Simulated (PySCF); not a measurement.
CF$_{3}$S: property calculation

The run: property calculation of CF$_{3}$S, multiplicity 2, SMILES FC(F)(F)[S]. Method and program: PBE0/6-31G*, UKS (PySCF 2.14.0).

The geometry comes from this level: PBE0-D4/def2-TZVP.

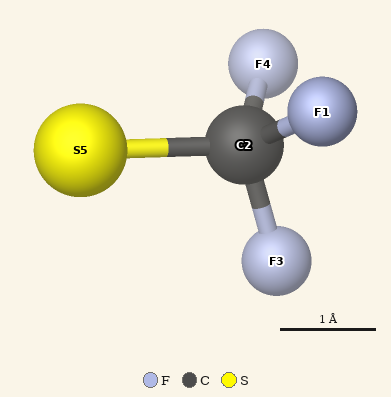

Fig. 1: The structure (ball-and-stick view, seen at a tilt; atoms are numbered from 1 in the order of the input). Bond lengths as drawn: C–F 1.33 Å and C–S 1.80 Å.

### Input file (input.py)
```python
from pyscf import gto, dft

molecule = gto.M(
    atom='geometry.xyz',
    verbose=3,
    max_memory=1860,
    spin=1,
    basis='6-31g*',
)

calc0 = dft.UKS(molecule)
calc0.xc = 'pbe0'
calc0 = calc0.density_fit(auxbasis='cc-pvqz-jkfit')
calc0.conv_tol = 1e-10
calc0.grids.level = 4
calc0.kernel()
if not calc0.converged:
    calc0 = calc0.newton().run(calc0.mo_coeff, calc0.mo_occ)

etot = calc0.e_tot
print(f'total energy: {etot:.8f} hartree')
calc0.analyze()
quad = calc0.quad_moment()
```

### File geometry.xyz
```
5
CF3S
F      0.248000     0.105000     1.332100
C      0.016900    -0.077100     0.034200
F     -1.219000    -0.558300    -0.109200
F      0.877600    -0.998800    -0.391000
S      0.126400     1.455500    -0.907500
```

Machine: 1 thread of Intel Xeon @ 2.50GHz (Skylake/Cascade Lake), 16 GiB of memory available, shared host.

Launched with:
```bash
OMP_NUM_THREADS=1 python input.py
```

### What the program printed
```
WARN: HOMO -0.287488228288568 >= LUMO -0.287488228288568

converged SCF energy = -735.288151607991  <S^2> = 0.75330077  2S+1 = 2.0032981
total energy: -735.28815161 hartree
**** MO energy ****
                             alpha | beta                alpha | beta
MO #1   energy= -89.0709762707004  | -89.0652495721475  occ= 1 | 1
MO #2   energy= -24.8338566310945  | -24.8326527328106  occ= 1 | 1
MO #3   energy= -24.8265838189759  | -24.8263660675847  occ= 1 | 1
MO #4   energy= -24.8265546436027  | -24.8263372116917  occ= 1 | 1
MO #5   energy= -10.5137680336032  | -10.5143800493219  occ= 1 | 1
MO #6   energy= -8.0555626784865   | -8.04962818361141  occ= 1 | 1
MO #7   energy= -5.99939624940979  | -5.98586546074801  occ= 1 | 1
MO #8   energy= -5.98930608582335  | -5.97947287250127  occ= 1 | 1
MO #9   energy= -5.97948346059617  | -5.97611680870528  occ= 1 | 1
MO #10  energy= -1.36840243723763  | -1.3673958747548   occ= 1 | 1
MO #11  energy= -1.27801251794159  | -1.27606848262461  occ= 1 | 1
MO #12  energy= -1.27192408724801  | -1.27147103298014  occ= 1 | 1
MO #13  energy= -0.831048267099082 | -0.804998765337297 occ= 1 | 1
MO #14  energy= -0.70798469110873  | -0.696710993947894 occ= 1 | 1
MO #15  energy= -0.629698300453561 | -0.627356635178209 occ= 1 | 1
MO #16  energy= -0.625407291247796 | -0.625246058580515 occ= 1 | 1
MO #17  energy= -0.571260639102264 | -0.555055507589198 occ= 1 | 1
MO #18  energy= -0.498840226026606 | -0.49585525114343  occ= 1 | 1
MO #19  energy= -0.4963944271456   | -0.49502427113695  occ= 1 | 1
MO #20  energy= -0.464745130678466 | -0.460216606731653 occ= 1 | 1
MO #21  energy= -0.458336920153586 | -0.457606665847325 occ= 1 | 1
MO #22  energy= -0.435236129650031 | -0.43437242663343  occ= 1 | 1
MO #23  energy= -0.397735826950665 | -0.388440990346574 occ= 1 | 1
MO #24  energy= -0.351768031293064 | -0.289418671533923 occ= 1 | 1
MO #25  energy= -0.30481293957765  | -0.184736167620979 occ= 1 | 0
MO #26  energy= 0.0178034694039839 | 0.0332252829958972 occ= 0 | 0
MO #27  energy= 0.15280476693178   | 0.158858356790383  occ= 0 | 0
MO #28  energy= 0.158335901845559  | 0.163814494894328  occ= 0 | 0
MO #29  energy= 0.216076543184565  | 0.218279285440597  occ= 0 | 0
MO #30  energy= 0.280198561774173  | 0.295986363793996  occ= 0 | 0
MO #31  energy= 0.33852584954011   | 0.366012671045757  occ= 0 | 0
MO #32  energy= 0.359117183243483  | 0.37403226001199   occ= 0 | 0
MO #33  energy= 0.366413209160148  | 0.385575124008886  occ= 0 | 0
MO #34  energy= 0.475414738700332  | 0.489744643254441  occ= 0 | 0
MO #35  energy= 0.489457578159112  | 0.491267471371222  occ= 0 | 0
MO #36  energy= 0.51640226416471   | 0.519124935856039  occ= 0 | 0
MO #37  energy= 0.713791052998024  | 0.773763763517798  occ= 0 | 0
MO #38  energy= 0.716879727341354  | 0.77926974931976   occ= 0 | 0
MO #39  energy= 0.795169105433744  | 0.831259759384389  occ= 0 | 0
MO #40  energy= 0.82937839933773   | 0.835136479022716  occ= 0 | 0
MO #41  energy= 0.853296377641103  | 0.86291270907044   occ= 0 | 0
MO #42  energy= 0.973717387527294  | 0.984367495070033  occ= 0 | 0
MO #43  energy= 1.12211488613776   | 1.12300278462453   occ= 0 | 0
MO #44  energy= 1.12591517403533   | 1.13005104886855   occ= 0 | 0
MO #45  energy= 1.19205584487127   | 1.19264192164944   occ= 0 | 0
MO #46  energy= 1.2116285403633    | 1.21373871921527   occ= 0 | 0
MO #47  energy= 1.21289087846299   | 1.21784949301199   occ= 0 | 0
MO #48  energy= 1.33379638920029   | 1.33417143727726   occ= 0 | 0
MO #49  energy= 1.37217879145031   | 1.37428362590054   occ= 0 | 0
MO #50  energy= 1.37640811912035   | 1.37633747792606   occ= 0 | 0
MO #51  energy= 1.38209404536185   | 1.38321153124478   occ= 0 | 0
MO #52  energy= 1.38764089287354   | 1.38798642160007   occ= 0 | 0
MO #53  energy= 1.43937035052843   | 1.44179494932382   occ= 0 | 0
MO #54  energy= 1.66825130076767   | 1.66878316896028   occ= 0 | 0
MO #55  energy= 1.67346251643957   | 1.67390169851251   occ= 0 | 0
MO #56  energy= 1.73049113486435   | 1.73220122239788   occ= 0 | 0
MO #57  energy= 1.82127164233583   | 1.82181227646897   occ= 0 | 0
MO #58  energy= 1.83627128679544   | 1.83692364824164   occ= 0 | 0
MO #59  energy= 1.84444584790652   | 1.8446874539963    occ= 0 | 0
MO #60  energy= 1.93387387928813   | 1.93619304175822   occ= 0 | 0
MO #61  energy= 1.97766335134817   | 1.97928255306139   occ= 0 | 0
MO #62  energy= 1.98450957652681   | 1.98479961026201   occ= 0 | 0
MO #63  energy= 2.04063101603728   | 2.04224516342682   occ= 0 | 0
MO #64  energy= 2.05533831500833   | 2.05550301701836   occ= 0 | 0
MO #65  energy= 2.08352305059375   | 2.0836937421043    occ= 0 | 0
MO #66  energy= 2.26146004966569   | 2.26230977047358   occ= 0 | 0
MO #67  energy= 2.28963102930791   | 2.29132796123867   occ= 0 | 0
MO #68  energy= 2.29864853518599   | 2.29848039611427   occ= 0 | 0
MO #69  energy= 2.6497355802156    | 2.65030938129533   occ= 0 | 0
MO #70  energy= 2.69290893244404   | 2.69330806618796   occ= 0 | 0
MO #71  energy= 2.69777821023083   | 2.69752503116437   occ= 0 | 0
MO #72  energy= 3.02243075833751   | 3.02285994003596   occ= 0 | 0
MO #73  energy= 3.03907456477862   | 3.03930088062094   occ= 0 | 0
MO #74  energy= 3.05344716472773   | 3.05329088262196   occ= 0 | 0

To work with the spin densities directly, `use mulliken_meta_spin()` only printing them here.

 ** Mulliken spin pop alpha/beta on meta-lowdin orthogonal AOs **
 ** Mulliken Spin Density (per atom)  **
spin density of  0 F =      0.00538
spin density of  1 C =     -0.01754
spin density of  2 F =      0.02609
spin density of  3 F =      0.00537
spin density of  4 S =      0.98070
 ** Mulliken pop alpha/beta on meta-lowdin orthogonal AOs **
 ** Mulliken atomic charges   ( Nelec_alpha | Nelec_beta ) **
charge of  0F =     -0.24233  (     4.62386      4.61848 )
charge of  1C =      0.67032  (     2.65607      2.67361 )
charge of  2F =     -0.23969  (     4.63289      4.60680 )
charge of  3F =     -0.24234  (     4.62386      4.61849 )
charge of  4S =      0.05405  (     8.46333      7.48263 )
Dipole moment(X, Y, Z, Debye):  0.06620,  0.45648, -0.26809
Traceless quadrupole moment (Debye*A):
```

### Summary

- outcome: converged
- total energy: −735.288152 hartree
- basis functions: 74
- ⟨S²⟩: 0.753
- dipole moment: 0.53 D
- wall time: 16 s
- peak memory: 0.37 GiB
